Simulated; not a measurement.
# Thickness series of a Pt/LiF/Al junction, part 2 of 6

How fast does the current through Pt/LiF/Al fall with each added layer? The lower electrode is Pt fcc(111), the upper one Al fcc(111); the barrier is LiF rock salt(111) (F and F faces). In the first transport cell, after relaxation, the nearest pair of electrode and barrier is Pt–F at 2.19 Å, along the normal, at the lower face and Al–F at 1.82 Å, along the normal, at the upper one. All share a net of side 2.878 Å, which strains the lower electrode by +2.5 %, the upper one by +0.8 % and the barrier by +0.0 %, against typed lattice constants near PBE's. The first steps treat the bulk electrodes alone.

PBE DFT, plane waves, PAW files (the session's first sound run).

So far: Set-up; The strained electrode, electrode Pt fcc(111).

## Step 3: The strained electrode, electrode Al fcc(111)

System of this step: Al. The structure is trigonal, space group R-3m (No. 166). The conventional cell has a = 2.878 Å, b = 2.878 Å, c = 6.961 Å, α = 90.00°, β = 90.00°, γ = 120.00°. Nearest to Al lie 12 Al at 2.85 to 2.88 Å.

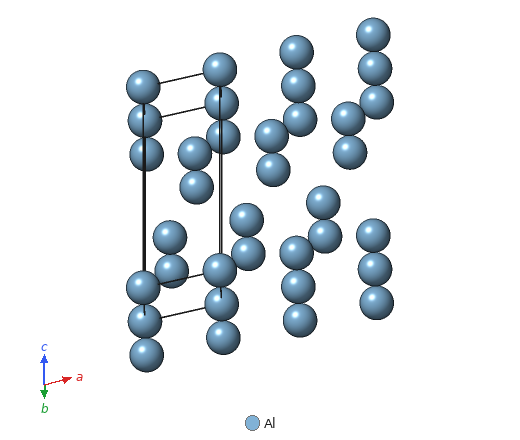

The cell of this step (aluminium light blue). 3×2×1 cells are drawn. Some periodic images of atoms are drawn too.

The electrode is held to the junction's net and relaxed along the normal; its spacing is used for the ideal lead layers.

input.yaml

```yaml
crystal:
  lattice:
    - [2.878, 0.0, 0.0]
    - [-1.439, 2.4924211121, 0.0]
    - [0.0, 0.0, 6.9609829106]
  atoms:
    - { symbol: Al, position: [0.0, 0.0, 0.0] }
    - { symbol: Al, position: [0.3333333333, 0.6666666667, 0.3333333333] }
    - { symbol: Al, position: [0.6666666667, 0.3333333333, 0.6666666667] }
kpoints:
  mp_grid: { grid: [18, 18, 5] }
scf:
  occupations: { method: fermi_dirac, width: 0.1 }
  max_iter: 150
hamiltonian:
  xc: pbe
relax:
  f_tol: 0.01
  max_steps: 40
  cell: { fix: [a, b, angles] }
```

Run with:

```console
> dft run input.yaml --threads 4 --pin off --max-ram 10240MiB --backend cpu --events-out ev --progress --plain --runs-dir out
```

Numbers of over 12 decimals in the logs are rounded to 6 here.

The program printed:

```text
[...]
Crystal: 3 atoms, lattice volume = 49.932 Å³
Basis set: ecut = 420 eV, 971 PW (Γ), exchange–correlation on 40×40×96 points (8 copies of the dense FFT grid, shifted against one another)
Bands: 9, of which v1, the nominal top of the filled ones, is band 5 counted from 1 (4 counted from 0)
Symmetry: 36 space group operations
[...]
k-points: 165 of 1620
[...]
SCF iter   1: F=—  HF=-1612.528085 eV  |F-HF|=—  |Δ(HF+E_count)|=         —  Δρ=4.86e-4  dr2=4.59e-5  ethr=1.77e-3  ⟨swp⟩=5.8  Hψ=26519  notcnv=0  defer=36
automatic band count: the SCF goes on with 13 bands, as 9 were too few: the levels above may hold too much charge
[...]
SCF iter   2: F=—  HF=-1612.528228 eV  |F-HF|=—  |Δ(HF+E_count)|=   1.43e-4  Δρ=2.81e-4  dr2=1.78e-5  ethr=5.10e-7  ⟨swp⟩=2.0  Hψ=3971  notcnv=0  defer=44
[...]
SCF iter   6: F=-1612.528261 eV  HF=-1612.528261 eV  |F-HF|=2.27e-13  |Δ(HF+E_count)|=  1.89e-11  Δρ=3.12e-8  dr2=4.64e-13  ethr=1.00e-12  ⟨swp⟩=1.0  Hψ=4636  notcnv=0
SCF 1 converged in 6 iterations: F = -1612.528261 eV  dr2 = 4.64e-13
[...]
relax step   1: F+E_penalty+E_count = -1612.52826062 eV  Δ(F+E_penalty+E_count) = +0.000e0 eV  max|allowed force component| = 2.599e-28 eV/Å  Δτ_max = 0.0000 Å  P = -0.727 GPa  Ω = 49.932 Å³  fix = [a, b, alpha, beta, gamma]  reactions: a -0.954, b -0.954 GPa  (6 SCF iters, dr2 threshold 1.00e-7 eV, accepted)
Crystal: 3 atoms, lattice volume = 49.838 Å³
Bands: 13, of which v1, the nominal top of the filled ones, is band 5 counted from 1 (4 counted from 0)
[...]
SCF iter   3: F=-1612.528385 eV  HF=-1612.528385 eV  |F-HF|=2.18e-9  |Δ(HF+E_count)|=   6.97e-7  Δρ=2.10e-6  dr2=1.82e-9  ethr=2.06e-9  ⟨swp⟩=2.8  Hψ=6203  notcnv=0
SCF 2 converged in 3 iterations: F = -1612.528385 eV  dr2 = 1.82e-9
relax step   2: F+E_penalty+E_count = -1612.52838492 eV  Δ(F+E_penalty+E_count) = -1.243e-4 eV  max|allowed force component| = 1.848e-27 eV/Å  Δτ_max = 0.0000 Å  P = -0.580 GPa  Ω = 49.838 Å³  energy of the carried Pulay correction = +4.245e-5 eV  fix = [a, b, alpha, beta, gamma]  reactions: a -0.867, b -0.867 GPa  (3 SCF iters, dr2 threshold 1.85e-7 eV, accepted)
[...]
SCF iter   4: F=-1612.528348 eV  HF=-1612.528348 eV  |F-HF|=1.36e-12  |Δ(HF+E_count)|=  7.96e-12  Δρ=5.36e-8  dr2=1.46e-12  ethr=1.00e-12  ⟨swp⟩=3.8  Hψ=6922  notcnv=0
SCF 3 converged in 4 iterations: F = -1612.528348 eV  dr2 = 1.46e-12
relax step   3: F+E_penalty+E_count = -1612.52834790 eV  Δ(F+E_penalty+E_count) = +3.702e-5 eV  max|allowed force component| = 1.607e-28 eV/Å  Δτ_max = 0.0000 Å  P = -0.581 GPa  Ω = 49.838 Å³  fix = [a, b, alpha, beta, gamma]  reactions: a -0.867, b -0.867 GPa  stress off target by 8.27e-3 GPa on what of the cell is left free  SCF on the basis re-selected at this cell (its energy is not comparable with the rows above)  (4 SCF iters)
[...]
SCF converged after 4 iterations
Free energy (F): -1612.528348 eV
[...]
Internal energy: -1612.488700 eV  (E = F + TS)
E sigma→0 (E₀):  -1612.508524 eV
Entropy (-TS):   -0.039648 eV (-13.216 meV/atom)
Fermi energy:    7.861490 eV
[...]
--- Stress (GPa, compression-positive) ---
       -0.867324      -0.000000      -0.000000
        0.000000      -0.867324      -0.000000
       -0.000000      -0.000000      -0.008268
  P = ⅓ Tr σ = -0.5810 GPa (-5.810 kbar)
--- Relaxed structure (2 steps of the walk, 2 accepted, 1 SCFs on fresh bases) ---
[...]
cell:  # Å, volume = 49.8382 Å³
    - [2.878000, 0, 0]
    - [-1.439000, 2.492421, 0]
    - [0, 0, 6.947849]
  atoms:
    - { symbol: Al, position: [0, 0, 0] }
    - { symbol: Al, position: [0.333333, 0.666667, 0.333333] }
    - { symbol: Al, position: [0.666667, 0.333333, 0.666667] }
```

Wall time 1.8 s (4 threads of Intel Xeon Platinum 8559C (Emerald Rapids), shared host); peak memory 0.45 GiB; 6.4 s of CPU time.

The steps of the relaxation:

| step | energy less that of the first step (eV) | largest force component (eV/Å) | pressure (GPa) | volume (Å³) |
| --- | --- | --- | --- | --- |
| 1 | 0.0000 | 0.0000 | -0.73 | 49.93 |
| 2 | -0.0001 | 0.0000 | -0.58 | 49.84 |
| 3* | -0.0001 | 0.0000 | -0.58 | 49.84 |

Relaxation steps marked * repeat the geometry before them on a plane-wave basis chosen anew for their cell, so energy and pressure can jump there.

Forces are held to the 36 operations that the run works with; a distortion that breaks them can't arise in this run.

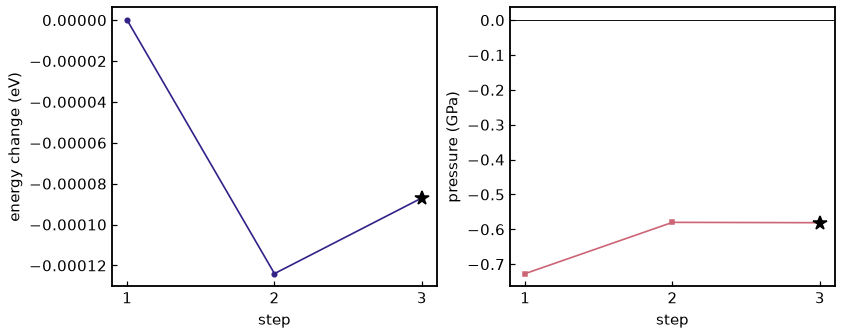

Energy and pressure along the relaxation. Stars mark steps on a basis chosen anew.

| conventional cell, symmetrised | before | after | change |
| --- | --- | --- | --- |
| a (Å) | 2.878 | 2.878 | +0.0 % |
| b (Å) | 2.878 | 2.878 | +0.0 % |
| c (Å) | 6.961 | 6.948 | -0.2 % |
| volume (Å³/atom) | 16.64 | 16.61 | -0.2 % |

The relaxed structure:

```xyz
3
Lattice="2.8780 0.0000 0.0000 -1.4390 2.4924 0.0000 0.0000 0.0000 6.9478" Properties=species:S:1:pos:R:3 pbc="T T T"
Al    0.0000    0.0000    0.0000
Al    0.0000    1.6616    2.3159
Al    1.4390    0.8308    4.6319
```

Numbers from this step:

| Property | Result |
| --- | --- |
| free energy | -1612.5283 eV |
| Fermi energy | 7.861 eV |
| pressure | -0.5810 GPa |

## Step 4: Relaxing the interfaces

System of this step: Pt/LiF/Al. The cell holds 17 atoms: 4 Pt, 5 F, 4 Li and 4 Al. Cell: a = 2.878 Å, b = 2.878 Å, c = 42.925 Å, α = 90.0°, β = 90.0°, γ = 120.0°. Vacuum lies along c.

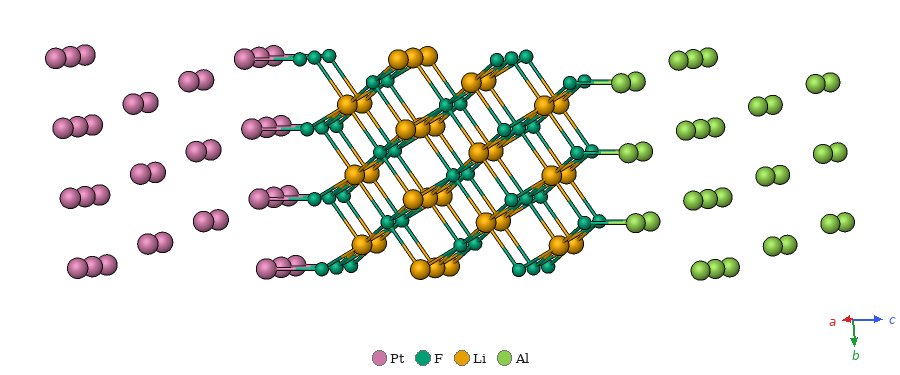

The cell of this step (platinum pink, fluorine teal, lithium orange, aluminium green). 2×3×1 cells are drawn. Some periodic images of atoms are drawn too.

The starting distances are typed guesses, too rough for a quantity that is exponential in distance. A short slab in vacuum serves: only the barrier and the layers next to it are taken over, and later cells can add or drop layers in the barrier's middle. The dipole correction removes the field that unlike faces would set up across the vacuum.

input.yaml

```yaml
crystal:
  lattice:
    - [2.878, 0.0, 0.0]
    - [-1.439, 2.4924211121, 0.0]
    - [0.0, 0.0, 42.9249417774]
  atoms:
    - { symbol: Pt, position: [0.0, 0.0, 0.1863718311] }
    - { symbol: Pt, position: [0.33333333, 0.66666667, 0.2388267178] }
    - { symbol: Pt, position: [0.66666667, 0.33333333, 0.2912816044] }
    - { symbol: Pt, position: [0.0, 0.0, 0.343736491] }
    - { symbol: F, position: [0.0, 0.0, 0.3898635192] }
    - { symbol: Li, position: [0.33333333, 0.66666667, 0.417234232] }
    - { symbol: F, position: [0.66666667, 0.33333333, 0.4446049447] }
    - { symbol: Li, position: [0.0, 0.0, 0.4719756574] }
    - { symbol: F, position: [0.33333333, 0.66666667, 0.4993463702] }
    - { symbol: Li, position: [0.66666667, 0.33333333, 0.5267170829] }
    - { symbol: F, position: [0.0, 0.0, 0.5540877956] }
    - { symbol: Li, position: [0.33333333, 0.66666667, 0.5814585083] }
    - { symbol: F, position: [0.66666667, 0.33333333, 0.6088292211] }
    - { symbol: Al, position: [0.66666667, 0.33333333, 0.6514617774] }
    - { symbol: Al, position: [0.0, 0.0, 0.7055172413] }
    - { symbol: Al, position: [0.33333333, 0.66666667, 0.7595727051] }
    - { symbol: Al, position: [0.66666667, 0.33333333, 0.8136281689] }
kpoints:
  mp_grid: { grid: [12, 12, 1] }
scf:
  occupations: { method: fermi_dirac, width: 0.1 }
  max_iter: 150
hamiltonian:
  xc: pbe
efield:
  axis: 3
  dipole_correction: true
relax:
  f_tol: 0.04
  max_steps: 60
output:
  forces: true
```

The program printed:

```text
[...]
Crystal: 17 atoms, lattice volume = 307.909 Å³
Basis set: ecut = 420 eV, 5999 PW (Γ), exchange–correlation on 40×40×576 points (8 copies of the dense FFT grid, shifted against one another)
Bands: 83, of which v1, the nominal top of the filled ones, is band 66 counted from 1 (65 counted from 0)
Symmetry: 6 space group operations
[...]
k-points: 19 of 144 (time reversal used)
[...]
SCF iter   1: F=—  HF=-57113.794119 eV  |F-HF|=—  |Δ(HF+E_count)|=         —  Δρ=1.72e-2  dr2=2.02e1  ethr=1.77e-3  p=0.039 e·Å  D=2.30e-2 V/Å  ΔV_dip=-0.99 eV  dr2_dipole=1.32e0  V_vac-E_F(+/−)=3.95/4.93 eV  ⟨swp⟩=7.6  Hψ=6805  notcnv=0  defer=56
efield: sawtooth ramp at fractional position 0.9500 (placed from the atoms, in the widest stretch of the axis that holds none; the zero of the levels goes with the place), width 0.1000; the density the first Hamiltonian is built on has a dipole p = 0.039 e·Å; the dipole correction subtracts the counter field D = 2.30e-2 V/Å, which shifts the + side's vacuum level by -0.99 eV against the − side's; the planar-averaged density in the ramp window peaks in size at 2.3e-4 e/Å³
[...]
SCF iter   2: F=—  HF=-57113.607719 eV  |F-HF|=—  |Δ(HF+E_count)|=   1.86e-1  Δρ=4.51e-3  dr2=2.93e-1  ethr=1.77e-3  p=0.065 e·Å  D=3.81e-2 V/Å  ΔV_dip=-1.64 eV  dr2_dipole=4.87e-3  V_vac-E_F(+/−)=4.00/5.63 eV  ⟨swp⟩=1.6  Hψ=1877  notcnv=0  defer=100
[...]
SCF iter   8: F=-57113.602384 eV  HF=-57113.602396 eV  |F-HF|=1.22e-5  |Δ(HF+E_count)|=   5.23e-7  Δρ=2.31e-5  dr2=1.26e-5  ethr=3.05e-8  p=0.066 e·Å  D=3.87e-2 V/Å  ΔV_dip=-1.66 eV  dr2_dipole=4.39e-7  V_vac-E_F(+/−)=4.00/5.67 eV  ⟨swp⟩=4.0  Hψ=4396  notcnv=0
SCF 1 converged in 8 iterations: F = -57113.602384 eV  dr2 = 1.26e-5
[...]
relax step   1: F+E_penalty+E_count = -57113.60238354 eV  Δ(F+E_penalty+E_count) = +0.000e0 eV  max|allowed force component| = 2.541e0 eV/Å  Δτ_max = 0.0000 Å  (8 SCF iters, dr2 threshold 4.00e-5 eV, accepted)
[...]
SCF iter   1: F=—  HF=-57113.822986 eV  |F-HF|=—  |Δ(HF+E_count)|=         —  Δρ=1.06e-2  dr2=2.39e0  ethr=1.84e-3  p=0.066 e·Å  D=3.87e-2 V/Å  ΔV_dip=-1.66 eV  dr2_dipole=1.40e0  V_vac-E_F(+/−)=3.98/5.64 eV  ⟨swp⟩=1.0  Hψ=5556  notcnv=0  defer=75
efield: sawtooth ramp at fractional position 0.9500 (handed on by an earlier solve), width 0.1000; the density the first Hamiltonian is built on has a dipole p = 0.066 e·Å; the dipole correction subtracts the counter field D = 3.87e-2 V/Å, which shifts the + side's vacuum level by -1.66 eV against the − side's; the planar-averaged density in the ramp window peaks in size at 3.7e-6 e/Å³
[...]
SCF iter   2: F=—  HF=-57113.778945 eV  |F-HF|=—  |Δ(HF+E_count)|=   4.40e-2  Δρ=4.68e-3  dr2=1.29e-1  ethr=1.83e-3  p=0.069 e·Å  D=4.05e-2 V/Å  ΔV_dip=-1.74 eV  dr2_dipole=2.73e-2  V_vac-E_F(+/−)=3.98/5.72 eV  ⟨swp⟩=2.0  Hψ=1900  notcnv=0  defer=78
[...]
SCF iter   7: F=-57113.762704 eV  HF=-57113.762740 eV  |F-HF|=3.52e-5  |Δ(HF+E_count)|=   1.51e-5  Δρ=6.98e-5  dr2=4.03e-5  ethr=7.63e-8  p=0.063 e·Å  D=3.69e-2 V/Å  ΔV_dip=-1.58 eV  dr2_dipole=7.91e-8  V_vac-E_F(+/−)=4.02/5.60 eV  ⟨swp⟩=3.2  Hψ=5867  notcnv=0
SCF 2 converged in 7 iterations: F = -57113.762704 eV  dr2 = 4.03e-5
relax step   2: F+E_penalty+E_count = -57113.76270449 eV  Δ(F+E_penalty+E_count) = -1.603e-1 eV  max|allowed force component| = 9.970e-1 eV/Å  Δτ_max = 0.1180 Å  (7 SCF iters, dr2 threshold 1.00e-4 eV, accepted)
[...]
SCF iter   7: F=-57113.827301 eV  HF=-57113.827318 eV  |F-HF|=1.71e-5  |Δ(HF+E_count)|=   8.81e-6  Δρ=3.93e-5  dr2=1.90e-5  ethr=4.74e-8  p=0.063 e·Å  D=3.73e-2 V/Å  ΔV_dip=-1.60 eV  dr2_dipole=8.80e-7  V_vac-E_F(+/−)=4.02/5.62 eV  ⟨swp⟩=3.1  Hψ=5706  notcnv=0
SCF 3 converged in 7 iterations: F = -57113.827301 eV  dr2 = 1.90e-5
relax step   3: F+E_penalty+E_count = -57113.82730081 eV  Δ(F+E_penalty+E_count) = -6.460e-2 eV  max|allowed force component| = 2.482e-1 eV/Å  Δτ_max = 0.0701 Å  (7 SCF iters, dr2 threshold 6.21e-5 eV, accepted)
[...]
relax step   4: F+E_penalty+E_count = -57113.85897872 eV  Δ(F+E_penalty+E_count) = -3.168e-2 eV  max|allowed force component| = 3.191e-1 eV/Å  Δτ_max = 0.0465 Å  (8 SCF iters, dr2 threshold 3.85e-6 eV, accepted)
[...]
relax step   5: F+E_penalty+E_count = -57113.87025995 eV  Δ(F+E_penalty+E_count) = -1.128e-2 eV  max|allowed force component| = 2.797e-1 eV/Å  Δτ_max = 0.0371 Å  (7 SCF iters, dr2 threshold 6.36e-6 eV, accepted)
[...]
relax step   6: F+E_penalty+E_count = -57113.87361137 eV  Δ(F+E_penalty+E_count) = -3.351e-3 eV  max|allowed force component| = 1.384e-1 eV/Å  Δτ_max = 0.0264 Å  (5 SCF iters, dr2 threshold 6.01e-5 eV, accepted)
[...]
relax step   7: F+E_penalty+E_count = -57113.87451833 eV  Δ(F+E_penalty+E_count) = -9.070e-4 eV  max|allowed force component| = 2.843e-2 eV/Å  Δτ_max = 0.0088 Å  (6 SCF iters, dr2 threshold 4.69e-6 eV, accepted)
[...]
SCF iter   5: F=-57113.874520 eV  HF=-57113.874520 eV  |F-HF|=2.67e-8  |Δ(HF+E_count)|=   2.64e-8  Δρ=3.78e-6  dr2=5.06e-8  ethr=7.63e-11  p=0.063 e·Å  D=3.68e-2 V/Å  ΔV_dip=-1.58 eV  dr2_dipole=2.71e-9  V_vac-E_F(+/−)=4.04/5.62 eV  ⟨swp⟩=3.0  Hψ=5102  notcnv=0
SCF 8 converged in 5 iterations: F = -57113.874520 eV  dr2 = 5.06e-8
relax step   8: F+E_penalty+E_count = -57113.87451969 eV  Δ(F+E_penalty+E_count) = -1.353e-6 eV  max|allowed force component| = 2.794e-2 eV/Å  Δτ_max = 0.0000 Å  (5 SCF iters, accepted)
SCF converged after 5 iterations
Free energy (F): -57113.874520 eV
[...]
Internal energy: -57113.571945 eV  (E = F + TS)
E sigma→0 (E₀):  -57113.723232 eV
Entropy (-TS):   -0.302575 eV (-17.799 meV/atom)
Fermi energy:    5.705168 eV
Dipole field:    D = 0.036740 V/Å  (p = 0.062517 e·Å, saw-weighted, corrected)
Work function:   Φ+ = 4.0432 eV   Φ− = 5.6203 eV
Levels:          The Fermi level and band energies are counted from a zero that moves with the ramp; work functions are not
[...]
--- Forces (eV/Å), atoms counted from 1 ---
  atom   1  Pt     0.00000000     0.00000000    -0.00015014
  atom   2  Pt     0.00000000     0.00000000     0.01064647
  atom   3  Pt    -0.00000000     0.00000000    -0.02131684
  atom   4  Pt     0.00000000    -0.00000000     0.01364456
  atom   5  F      0.00000000     0.00000000    -0.01264110
  atom   6  Li    -0.00000000     0.00000000    -0.00846694
  atom   7  F      0.00000000     0.00000000     0.02795341
  atom   8  Li     0.00000000     0.00000000     0.00230951
  atom   9  F      0.00000000     0.00000000    -0.00872668
  atom  10  Li     0.00000000     0.00000000     0.01027054
  atom  11  F      0.00000000     0.00000000    -0.01915578
  atom  12  Li     0.00000000     0.00000000     0.00951780
  atom  13  F      0.00000000    -0.00000000    -0.02133049
  atom  14  Al     0.00000000    -0.00000000     0.01970858
  atom  15  Al    -0.00000000    -0.00000000    -0.00225747
  atom  16  Al    -0.00000000     0.00000000    -0.00153521
  atom  17  Al     0.00000000     0.00000000     0.00168815
  max |Σ_I F_I| component: 1.58e-4 eV/Å
--- Relaxed structure (8 steps of the walk, 8 accepted, 0 SCFs on fresh bases) ---
  F+E_penalty+E_count = -57113.87451969 eV   max|allowed force component| = 2.794e-2 eV/Å
  atoms:
    - { symbol: Pt, position: [-9.370778375703275e-18, -6.530723672745153e-18, 0.186795] }
    - { symbol: Pt, position: [0.333333, 0.666667, 0.239112] }
    - { symbol: Pt, position: [0.666667, 0.333333, 0.289916] }
    - { symbol: Pt, position: [-1.4264052053435123e-17, -6.5307236727452744e-18, 0.341601] }
    - { symbol: F, position: [-5.001333229302097e-18, -6.530723672745336e-18, 0.392572] }
    - { symbol: Li, position: [0.333333, 0.666667, 0.414627] }
    - { symbol: F, position: [0.666667, 0.333333, 0.445872] }
    - { symbol: Li, position: [-1.4217054634154002e-17, -6.530723672745397e-18, 0.469864] }
    - { symbol: F, position: [0.333333, 0.666667, 0.500970] }
    - { symbol: Li, position: [0.666667, 0.333333, 0.524917] }
    - { symbol: F, position: [-6.414961445674223e-18, -6.530723672745136e-18, 0.556057] }
    - { symbol: Li, position: [0.333333, 0.666667, 0.580149] }
    - { symbol: F, position: [0.666667, 0.333333, 0.609577] }
    - { symbol: Al, position: [0.666667, 0.333333, 0.651962] }
    - { symbol: Al, position: [-8.479698160992375e-18, -6.530723672745142e-18, 0.706407] }
    - { symbol: Al, position: [0.333333, 0.666667, 0.759991] }
    - { symbol: Al, position: [0.666667, 0.333333, 0.814124] }
```

Wall time 32 s (4 threads); peak memory 1.1 GiB; 2.1 min of CPU time.

This run has no spin polarisation although its electron count is odd.

The steps of the relaxation:

```csv
step,energy less that of the first step (eV),largest force component (eV/Å)
1,0.0000,2.5412
2,-0.1603,0.9970
3,-0.2249,0.2482
4,-0.2566,0.3191
5,-0.2679,0.2797
6,-0.2712,0.1384
7,-0.2721,0.0284
8,-0.2721,0.0279
```

Forces are held to the 6 operations that the run works with; a distortion that breaks them can't arise in this run.

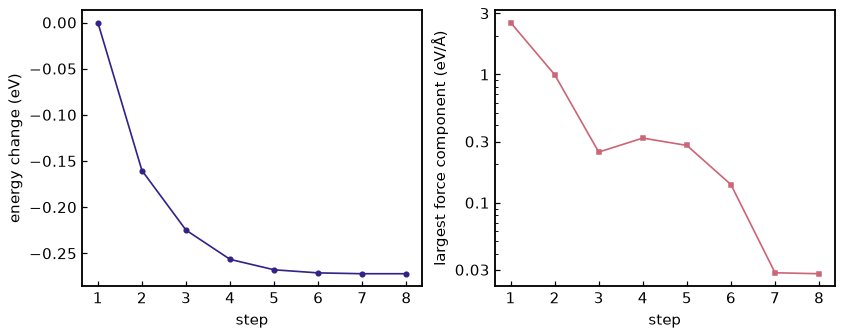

Energy and largest force along the relaxation.

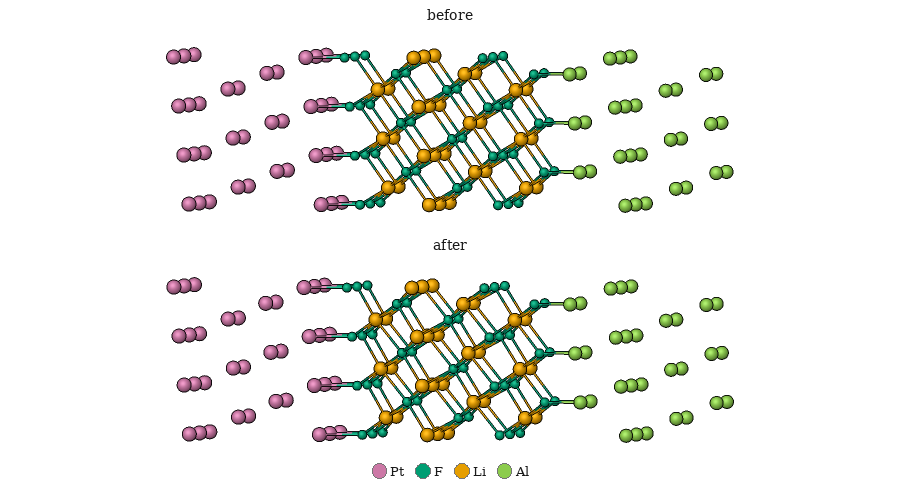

The structure before and after the relaxation, drawn at the same scale.

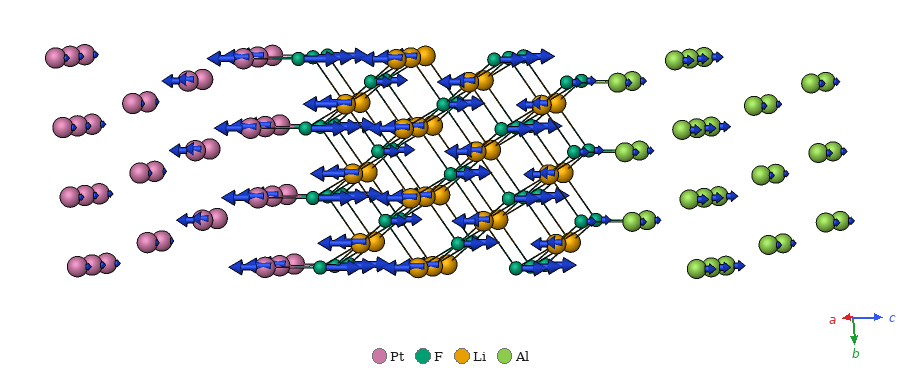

Displacements in the relaxation, exaggerated; the longest in the cell stands for 0.12 Å. 2×3×1 cells are drawn. Some periodic images of atoms are drawn too.

The atoms that moved most (Å):

```
atom     dx     dy      dz  length
  F5  0.000  0.000   0.116   0.116
 Li6  0.000  0.000  -0.112   0.112
 Pt4  0.000  0.000  -0.092   0.092
 Li8  0.000  0.000  -0.091   0.091
 F11  0.000  0.000   0.085   0.085
Li10  0.000  0.000  -0.077   0.077
  F9  0.000  0.000   0.070   0.070
 Pt3  0.000  0.000  -0.059   0.059
```

This step gave:

```
free energy               : -57113.8745 eV
Fermi energy              : 5.705 eV
work function, upper face : 4.043 eV
work function, lower face : 5.620 eV
dipole moment             : 0.06252 e·Å
dipole field              : 0.03674 V/Å
```

The largest force component on a free atom ends at 0.028 eV/Å. The work functions of the outer faces are 5.62 and 4.04 eV.

(Part 2 of 6 ends here.)

[Logs are printed without paths, hosts, clocks, repeated set-up lines and the standing remarks that a program may print on its own settings, such as how far it seeks lower states.]

[Hosts, paths, dates, database ids (printed as entryN), source tags and the programs' standing remarks are cut or masked in the printed files.]
